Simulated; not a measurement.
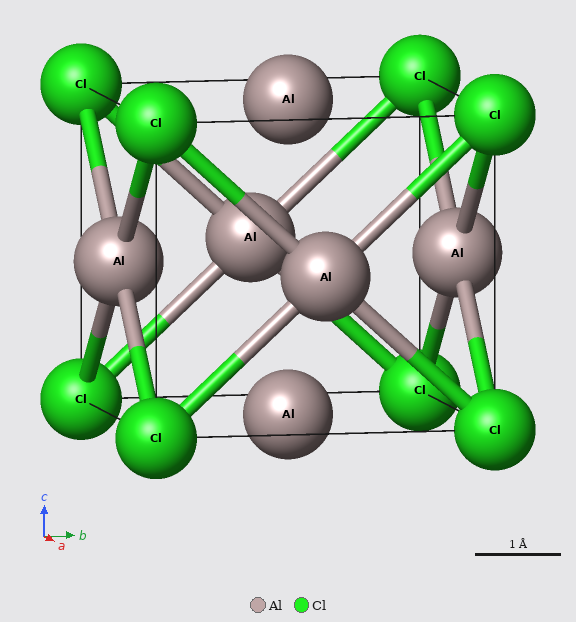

Figure 1. The starting structure (ball-and-stick view of the cell of the calculation, seen slightly off an axis).

**Al3Cl: geometry relaxation (part 1 of 3)**

System: Al3Cl (P4/mmm, 4 atoms in the cell).
Method: DFT PBE, scalar-relativistic, plane waves, PAW, no spin polarisation.

The structure was made by a generator, so it may or may not be a known phase.

The input
```yaml
crystal:
  lattice:
    - [4.1249653, 0.0, 0.0]
    - [0.0, 4.1249653, 0.0]
    - [0.0, 0.0, 3.77023842]
  atoms:
    - { symbol: Al, position: [0.0, 0.5, 0.5] }
    - { symbol: Al, position: [0.5, 0.0, 0.5] }
    - { symbol: Al, position: [0.5, 0.5, 0.0] }
    - { symbol: Cl, position: [0.0, 0.0, 0.0] }
basis:
  ecutwfc: 420
kpoints:
  mp_grid: { grid: [4, 4, 4] }
hamiltonian:
  xc: pbe
scf:
  occupations: { method: gaussian, width: 0.1 }
  lower_state_search: "off"
output:
  forces: true
  stress: true
  eigenvalues: true
relax:
  adjacent_minimum: "off"
  f_tol: 0.04
  max_steps: 70
  cell: { stress_tol: 0.4 }
```

Hardware: 1 thread of Arm Neoverse V2, 24 GiB of memory available, shared host.

Command:
```bash
dft run input.yaml --threads 1 --pin off --max-ram 2560MiB --backend cpu --events-out ev --progress --plain --runs-dir out
```

The program's output
```
Engine: dft, aarch64-unknown-linux-gnu
Pseudopotentials: kind: paw
Pseudopotential: Al, paw, valence charge 3, recommended cutoff 420 eV (normal), Al.paw
Pseudopotential: Cl, paw, valence charge 7, recommended cutoff 420 eV (normal), Cl.paw
Functional definition: PBE
  parameter kappa = 0.804
  parameter beta = 0.06672455060314922
  exchange = pbe_x(kappa = kappa, mu = beta*pi^2/3)
  correlation = pbe_c(beta = beta)
Crystal: 4 atoms, lattice volume = 64.152 Å³
Basis set: ecut = 420 eV, 1253 PW (Γ), exchange–correlation on 60×60×54 points (8 copies of the dense FFT grid, shifted against one another)
Bands: 12, of which v1, the nominal top of the filled ones, is band 8 counted from 1 (7 counted from 0)
Symmetry: 16 space group operations
Space group: P4/mmm (ITA 123), of the structure as read, at distance tolerance 4.0e-5 Å
k-points: 18 of 64
Non-local potential: Al, projectors of the file, l = 0: 2, l = 1: 2, l = 2: 1
Non-local potential: Cl, projectors of the file, l = 0: 2, l = 1: 2, l = 2: 2
PAW form: soft (Blöchl's): semilocal exchange-correlation on the pseudo side does not see the compensation charge
PAW one-centre angular grid: Al, 110 points (default); XC on 64 Gauss nodes
PAW one-centre angular grid: Cl, 110 points (default); XC on 64 Gauss nodes
Initial density: superposition of atomic densities (neutral atoms: chi_scale 0, normalization atom), corrected by the library's trained network
Initial wavefunctions: pseudopotential atomic-orbital guess
Functional: x = pbe(κ = 0.804, μ = 0.2195149727645171), c = pbe(β = 0.06672455060314922)
SCF iter   1: F=—  HF=-2690.302901 eV  |F-HF|=—  |Δ(HF+E_count)|=         —  Δρ=5.85e-3  dr2=4.41e-2  ethr=1.77e-3  ⟨swp⟩=6.5  Hψ=1484  notcnv=0
preconditioner: auto → Kerker (q_TF=auto, 2.165 Å⁻¹)  [metal: Δε(μ)=0.088 eV  Ē_g=8.719 eV  σ=0.100 eV  W_gap=0.42  n_scr=10 (ndim 8)  ℏωp=18.5 eV  f_vac=0.000  D(μ)=1.87/eV (n_scr^D=18)]
SCF iter   2: F=—  HF=-2690.294487 eV  |F-HF|=—  |Δ(HF+E_count)|=   8.41e-3  Δρ=3.57e-3  dr2=1.76e-2  ethr=2.75e-4  ⟨swp⟩=1.0  Hψ=360  notcnv=0
SCF iter   3: F=—  HF=-2690.289209 eV  |F-HF|=—  |Δ(HF+E_count)|=   5.28e-3  Δρ=5.49e-4  dr2=2.07e-4  ethr=1.10e-4  ⟨swp⟩=2.1  Hψ=287  notcnv=0
SCF iter   4: F=—  HF=-2690.289175 eV  |F-HF|=—  |Δ(HF+E_count)|=   3.46e-5  Δρ=2.09e-4  dr2=2.66e-5  ethr=1.29e-6  ⟨swp⟩=2.7  Hψ=357  notcnv=0
SCF iter   5: F=—  HF=-2690.289227 eV  |F-HF|=—  |Δ(HF+E_count)|=   5.22e-5  Δρ=5.20e-5  dr2=2.28e-6  ethr=1.66e-7  ⟨swp⟩=2.6  Hψ=366  notcnv=0
SCF iter   6: F=-2690.289226 eV  HF=-2690.289226 eV  |F-HF|=9.19e-9  |Δ(HF+E_count)|=   4.91e-7  Δρ=7.50e-6  dr2=4.03e-8  ethr=6.25e-10  ⟨swp⟩=3.2  Hψ=936  notcnv=0
SCF 1 converged in 6 iterations: F = -2690.289226 eV  dr2 = 4.03e-8
  greatest PAW one-centre occupation: 0.925 electrons in one spin orbital (limit 2), on the Cl atom at site 3 (counted from 0), in its partial waves of l = 0
relax step   1: F+E_penalty+E_count = -2690.28922643 eV  Δ(F+E_penalty+E_count) = +0.000e0 eV  max|allowed force component| = 1.516e-30 eV/Å  Δτ_max = 0.0000 Å  P = +16.042 GPa  Ω = 64.152 Å³  (6 SCF iters, dr2 threshold 1.00e-7 eV, accepted)
Crystal: 4 atoms, lattice volume = 70.988 Å³
Basis set: ecut = 420 eV, 1397 PW (Γ), exchange–correlation on 60×60×54 points (8 copies of the dense FFT grid, shifted against one another)
Initial density: handed on by an earlier stage of this run
Initial wavefunctions: those handed on with the density
iter 1 solved again at ethr=1.08e-3 eV; its pass at ethr=3.10e-3 eV (dr2=1.72e-1 eV) is discarded
SCF iter   1: F=—  HF=-2690.985658 eV  |F-HF|=—  |Δ(HF+E_count)|=         —  Δρ=9.12e-3  dr2=1.79e-1  ethr=1.08e-3  ⟨swp⟩=1.0  Hψ=1653  notcnv=0
preconditioner: auto → none  [insulator: Δε(μ)=0.322 eV  Ē_g=8.376 eV  σ=0.100 eV  W_gap=0.61  n_scr=10 (ndim 8)  ℏωp=17.6 eV  f_vac=0.000  D(μ)=2.40/eV (n_scr^D=18)  ε∞_Penn≈5.4]
SCF iter   2: F=—  HF=-2690.931572 eV  |F-HF|=—  |Δ(HF+E_count)|=   5.41e-2  Δρ=2.39e-3  dr2=8.85e-3  ethr=1.08e-3  ⟨swp⟩=2.3  Hψ=365  notcnv=0
SCF iter   3: F=—  HF=-2690.928884 eV  |F-HF|=—  |Δ(HF+E_count)|=   2.69e-3  Δρ=8.09e-4  dr2=4.34e-4  ethr=5.53e-5  ⟨swp⟩=1.6  Hψ=391  notcnv=0
SCF iter   4: F=—  HF=-2690.928799 eV  |F-HF|=—  |Δ(HF+E_count)|=   8.47e-5  Δρ=1.21e-4  dr2=1.32e-5  ethr=2.71e-6  ⟨swp⟩=2.5  Hψ=328  notcnv=0
SCF iter   5: F=—  HF=-2690.928882 eV  |F-HF|=—  |Δ(HF+E_count)|=   8.25e-5  Δρ=2.25e-5  dr2=1.71e-7  ethr=8.27e-8  ⟨swp⟩=2.7  Hψ=345  notcnv=0
SCF iter   6: F=-2690.928882 eV  HF=-2690.928882 eV  |F-HF|=2.87e-9  |Δ(HF+E_count)|=   1.25e-7  Δρ=3.71e-6  dr2=3.96e-9  ethr=1.07e-9  ⟨swp⟩=2.6  Hψ=779  notcnv=0
SCF 2 converged in 6 iterations: F = -2690.928882 eV  dr2 = 3.96e-9
  greatest PAW one-centre occupation: 0.922 electrons in one spin orbital (limit 2), on the Cl atom at site 3 (counted from 0), in its partial waves of l = 0
relax step   2: F+E_penalty+E_count = -2690.92888193 eV  Δ(F+E_penalty+E_count) = -6.397e-1 eV  max|allowed force component| = 2.662e-30 eV/Å  Δτ_max = 0.0000 Å  P = +6.736 GPa  Ω = 70.988 Å³  energy of the carried Pulay correction = -1.651e-3 eV  (6 SCF iters, dr2 threshold 4.00e-7 eV, accepted)
Crystal: 4 atoms, lattice volume = 75.231 Å³
Basis set: ecut = 420 eV, 1469 PW (Γ), exchange–correlation on 60×60×54 points (8 copies of the dense FFT grid, shifted against one another)
iter 1 solved again at ethr=4.60e-4 eV; its pass at ethr=3.10e-3 eV (dr2=7.36e-2 eV) is discarded
SCF iter   1: F=—  HF=-2691.329027 eV  |F-HF|=—  |Δ(HF+E_count)|=         —  Δρ=6.16e-3  dr2=7.68e-2  ethr=4.60e-4  ⟨swp⟩=1.0  Hψ=1654  notcnv=0
preconditioner: auto → Kerker (q_TF=auto, 2.108 Å⁻¹)  [metal: Δε(μ)=0.052 eV  Ē_g=8.179 eV  σ=0.100 eV  W_gap=0.28  n_scr=10 (ndim 8)  ℏωp=17.1 eV  f_vac=0.000  D(μ)=2.85/eV (n_scr^D=26)]
SCF iter   2: F=—  HF=-2691.312231 eV  |F-HF|=—  |Δ(HF+E_count)|=   1.68e-2  Δρ=3.35e-3  dr2=2.30e-2  ethr=4.60e-4  ⟨swp⟩=1.0  Hψ=216  notcnv=0
SCF iter   3: F=—  HF=-2691.305250 eV  |F-HF|=—  |Δ(HF+E_count)|=   6.98e-3  Δρ=6.72e-4  dr2=9.42e-4  ethr=1.44e-4  ⟨swp⟩=2.2  Hψ=307  notcnv=0
SCF iter   4: F=—  HF=-2691.305029 eV  |F-HF|=—  |Δ(HF+E_count)|=   2.21e-4  Δρ=1.66e-4  dr2=1.61e-5  ethr=5.89e-6  ⟨swp⟩=2.2  Hψ=330  notcnv=0
SCF iter   5: F=—  HF=-2691.305029 eV  |F-HF|=—  |Δ(HF+E_count)|=   2.45e-7  Δρ=1.89e-5  dr2=3.26e-7  ethr=2.50e-9  ⟨swp⟩=3.8  Hψ=1134  notcnv=0
SCF iter   6: F=-2691.305029 eV  HF=-2691.305029 eV  |F-HF|=1.72e-9  |Δ(HF+E_count)|=  7.36e-10  Δρ=2.94e-6  dr2=7.41e-9  ethr=2.04e-9  ⟨swp⟩=2.1  Hψ=759  notcnv=0
SCF 3 converged in 6 iterations: F = -2691.305029 eV  dr2 = 7.41e-9
  greatest PAW one-centre occupation: 0.920 electrons in one spin orbital (limit 2), on the Cl atom at site 3 (counted from 0), in its partial waves of l = 0
relax step   3: F+E_penalty+E_count = -2691.30502927 eV  Δ(F+E_penalty+E_count) = -3.761e-1 eV  max|allowed force component| = 4.437e-31 eV/Å  Δτ_max = 0.0000 Å  P = +1.969 GPa  Ω = 75.231 Å³  energy of the carried Pulay correction = -2.612e-3 eV  (6 SCF iters, dr2 threshold 4.00e-7 eV, accepted)
Crystal: 4 atoms, lattice volume = 76.313 Å³
Basis set: ecut = 420 eV, 1491 PW (Γ), exchange–correlation on 60×60×54 points (8 copies of the dense FFT grid, shifted against one another)
iter 1 solved again at ethr=2.31e-4 eV; its pass at ethr=3.10e-3 eV (dr2=3.70e-2 eV) is discarded
SCF iter   1: F=—  HF=-2691.566258 eV  |F-HF|=—  |Δ(HF+E_count)|=         —  Δρ=5.01e-3  dr2=3.74e-2  ethr=2.31e-4  ⟨swp⟩=1.0  Hψ=1647  notcnv=0
preconditioner: auto → none  [insulator: Δε(μ)=0.114 eV  Ē_g=8.168 eV  σ=0.100 eV  W_gap=0.58  n_scr=10 (ndim 8)  ℏωp=17.0 eV  f_vac=0.000  D(μ)=2.51/eV (n_scr^D=18)  ε∞_Penn≈5.3]
SCF iter   2: F=—  HF=-2691.555142 eV  |F-HF|=—  |Δ(HF+E_count)|=   1.11e-2  Δρ=1.71e-3  dr2=2.60e-3  ethr=2.31e-4  ⟨swp⟩=2.2  Hψ=316  notcnv=0
SCF iter   3: F=—  HF=-2691.554726 eV  |F-HF|=—  |Δ(HF+E_count)|=   4.16e-4  Δρ=3.93e-4  dr2=8.71e-5  ethr=1.62e-5  ⟨swp⟩=2.1  Hψ=334  notcnv=0
SCF iter   4: F=—  HF=-2691.554628 eV  |F-HF|=—  |Δ(HF+E_count)|=   9.81e-5  Δρ=4.44e-5  dr2=1.95e-6  ethr=5.44e-7  ⟨swp⟩=1.8  Hψ=329  notcnv=0
iter 5 did not close the SCF: its close was put off for the readings that it lacked (scf_convergence_deferred on its scf_iter line)
SCF iter   5: F=-2691.554628 eV  HF=-2691.554628 eV  |F-HF|=7.53e-8  |Δ(HF+E_count)|=   4.18e-8  Δρ=1.06e-5  dr2=1.52e-7  ethr=1.22e-8  ⟨swp⟩=2.5  Hψ=332  notcnv=0
SCF iter   6: F=-2691.554628 eV  HF=-2691.554628 eV  |F-HF|=1.06e-9  |Δ(HF+E_count)|=   1.90e-8  Δρ=1.88e-6  dr2=3.10e-9  ethr=9.47e-10  ⟨swp⟩=2.2  Hψ=743  notcnv=0
the search or the solves at the SCF's close seem to have found levels that the self-consistency loop had missed (the run counts 2). By its estimate they hold under 1e-12 electrons; where the run keeps them, the occupations were computed again with them
SCF 4 converged in 6 iterations: F = -2691.554628 eV  dr2 = 3.10e-9
  greatest PAW one-centre occupation: 0.918 electrons in one spin orbital (limit 2), on the Cl atom at site 3 (counted from 0), in its partial waves of l = 0
relax step   4: F+E_penalty+E_count = -2691.55462788 eV  Δ(F+E_penalty+E_count) = -2.496e-1 eV  max|allowed force component| = 1.251e-30 eV/Å  Δτ_max = 0.0000 Å  P = +0.487 GPa  Ω = 76.313 Å³  energy of the carried Pulay correction = -2.866e-3 eV  (6 SCF iters, dr2 threshold 4.00e-7 eV, accepted)
Crystal: 4 atoms, lattice volume = 75.990 Å³
Basis set: ecut = 420 eV, 1495 PW (Γ), exchange–correlation on 60×60×54 points (8 copies of the dense FFT grid, shifted against one another)
iter 1 solved again at ethr=6.42e-5 eV; its pass at ethr=3.10e-3 eV (dr2=1.03e-2 eV) is discarded
SCF iter   1: F=—  HF=-2691.741705 eV  |F-HF|=—  |Δ(HF+E_count)|=         —  Δρ=2.99e-3  dr2=1.08e-2  ethr=6.42e-5  ⟨swp⟩=1.5  Hψ=1667  notcnv=0
preconditioner: auto → none  [insulator: Δε(μ)=0.120 eV  Ē_g=8.248 eV  σ=0.100 eV  W_gap=0.60  n_scr=10 (ndim 8)  ℏωp=17.0 eV  f_vac=0.000  D(μ)=0.99/eV (n_scr^D=4)  ε∞_Penn≈5.3]
SCF iter   2: F=—  HF=-2691.739088 eV  |F-HF|=—  |Δ(HF+E_count)|=   2.62e-3  Δρ=1.18e-3  dr2=1.12e-3  ethr=6.42e-5  ⟨swp⟩=2.4  Hψ=337  notcnv=0
SCF iter   3: F=—  HF=-2691.739059 eV  |F-HF|=—  |Δ(HF+E_count)|=   2.90e-5  Δρ=5.37e-4  dr2=3.91e-4  ethr=6.99e-6  ⟨swp⟩=2.2  Hψ=332  notcnv=0
SCF iter   4: F=—  HF=-2691.738872 eV  |F-HF|=—  |Δ(HF+E_count)|=   1.88e-4  Δρ=1.81e-4  dr2=1.88e-5  ethr=2.44e-6  ⟨swp⟩=2.2  Hψ=330  notcnv=0
SCF iter   5: F=—  HF=-2691.738877 eV  |F-HF|=—  |Δ(HF+E_count)|=   5.04e-6  Δρ=3.20e-5  dr2=7.21e-7  ethr=1.17e-7  ⟨swp⟩=2.4  Hψ=333  notcnv=0
SCF iter   6: F=-2691.738877 eV  HF=-2691.738877 eV  |F-HF|=7.53e-9  |Δ(HF+E_count)|=   1.54e-7  Δρ=7.52e-6  dr2=2.79e-8  ethr=2.50e-9  ⟨swp⟩=5.2  Hψ=999  notcnv=0
SCF 5 converged in 6 iterations: F = -2691.738877 eV  dr2 = 2.79e-8
  greatest PAW one-centre occupation: 0.916 electrons in one spin orbital (limit 2), on the Cl atom at site 3 (counted from 0), in its partial waves of l = 0
relax step   5: F+E_penalty+E_count = -2691.73887686 eV  Δ(F+E_penalty+E_count) = -1.842e-1 eV  max|allowed force component| = 1.726e-31 eV/Å  Δτ_max = 0.0000 Å  P = +0.025 GPa  Ω = 75.990 Å³  energy of the carried Pulay correction = -2.819e-3 eV  (6 SCF iters, dr2 threshold 4.00e-7 eV, accepted)
Crystal: 4 atoms, lattice volume = 75.205 Å³
Basis set: ecut = 420 eV, 1471 PW (Γ), exchange–correlation on 60×60×54 points (8 copies of the dense FFT grid, shifted against one another)
iter 1 solved again at ethr=1.29e-4 eV; its pass at ethr=3.10e-3 eV (dr2=2.06e-2 eV) is discarded
SCF iter   1: F=—  HF=-2691.807895 eV  |F-HF|=—  |Δ(HF+E_count)|=         —  Δρ=3.82e-3  dr2=2.24e-2  ethr=1.29e-4  ⟨swp⟩=1.0  Hψ=1632  notcnv=0
preconditioner: auto → Kerker (q_TF=auto, 2.108 Å⁻¹)  [metal: Δε(μ)=0.101 eV  Ē_g=8.318 eV  σ=0.100 eV  W_gap=0.49  n_scr=10 (ndim 8)  ℏωp=17.1 eV  f_vac=0.000  D(μ)=3.14/eV (n_scr^D=30)]
SCF iter   2: F=—  HF=-2691.803653 eV  |F-HF|=—  |Δ(HF+E_count)|=   4.24e-3  Δρ=2.29e-3  dr2=8.03e-3  ethr=1.29e-4  ⟨swp⟩=1.0  Hψ=216  notcnv=0
SCF iter   3: F=—  HF=-2691.801187 eV  |F-HF|=—  |Δ(HF+E_count)|=   2.47e-3  Δρ=3.43e-4  dr2=1.61e-4  ethr=5.02e-5  ⟨swp⟩=2.5  Hψ=327  notcnv=0
SCF iter   4: F=—  HF=-2691.801118 eV  |F-HF|=—  |Δ(HF+E_count)|=   6.87e-5  Δρ=7.94e-5  dr2=4.08e-6  ethr=1.01e-6  ⟨swp⟩=2.4  Hψ=315  notcnv=0
SCF iter   5: F=-2691.801120 eV  HF=-2691.801120 eV  |F-HF|=6.06e-9  |Δ(HF+E_count)|=   1.59e-6  Δρ=1.18e-5  dr2=1.37e-7  ethr=2.50e-9  ⟨swp⟩=5.6  Hψ=1038  notcnv=0
SCF 6 converged in 5 iterations: F = -2691.801120 eV  dr2 = 1.37e-7
  greatest PAW one-centre occupation: 0.915 electrons in one spin orbital (limit 2), on the Cl atom at site 3 (counted from 0), in its partial waves of l = 0
relax step   6: F+E_penalty+E_count = -2691.80111964 eV  Δ(F+E_penalty+E_count) = -6.224e-2 eV  max|allowed force component| = 5.670e-31 eV/Å  Δτ_max = 0.0000 Å  P = +0.004 GPa  Ω = 75.205 Å³  energy of the carried Pulay correction = -2.668e-3 eV  (5 SCF iters, dr2 threshold 4.00e-7 eV, accepted)
Crystal: 4 atoms, lattice volume = 73.683 Å³
Basis set: ecut = 420 eV, 1413 PW (Γ), exchange–correlation on 60×60×54 points (8 copies of the dense FFT grid, shifted against one another)
iter 1 solved again at ethr=1.57e-4 eV; its pass at ethr=3.10e-3 eV (dr2=2.51e-2 eV) is discarded
```

Time and hardware: the PBE cell relaxation behind this (4 atoms in its input) took 13 s of wall time on one thread of Arm Neoverse V2. The machine was shared, and the program was a development build.
